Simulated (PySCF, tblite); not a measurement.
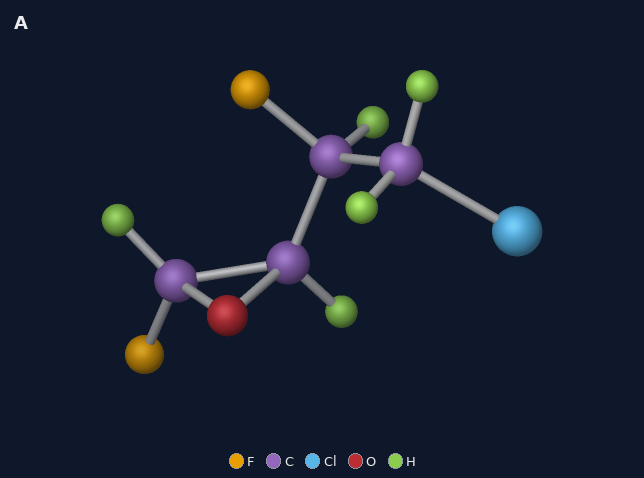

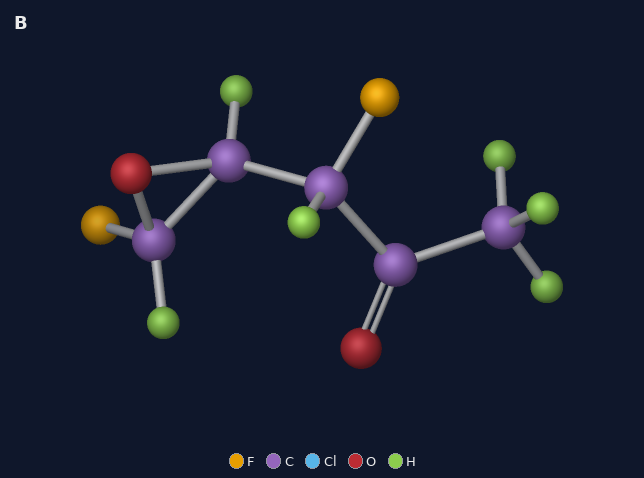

Two related species, optimised with GFN2-xTB; properties computed with PySCF 2.14.0. Both: charge 0, singlet.

**What are A and B?**

A is C4H5ClF2O (F[C@@H](CCl)[C@H]1O[C@@H]1F), B is C5H6F2O2 (CC(=O)[C@@H](F)[C@@H]1O[C@H]1F).

Compare them. With PBE0/pcSseg-1: dipole moment (D), HOMO–LUMO gap (eV), HOMO energy (Kohn–Sham orbital) (eV). With PBE0/def2-SVPD: lowest vertical singlet excitation (eV), mean static polarisability (bohr³).

| quantity | A | B |
| --- | --- | --- |
| dipole moment (D) | 1.85 | 2.57 |
| HOMO–LUMO gap (eV) | 9.11 | 6.75 |
| HOMO energy (Kohn–Sham orbital) (eV) | −8.69 | −7.94 |
| lowest vertical singlet excitation (eV) | 7.36 | 4.43 |
| mean static polarisability (bohr³) | 64.8 | 64.5 |

Each is one conformer, and GFN2-xTB frequency runs at these geometries show minima.
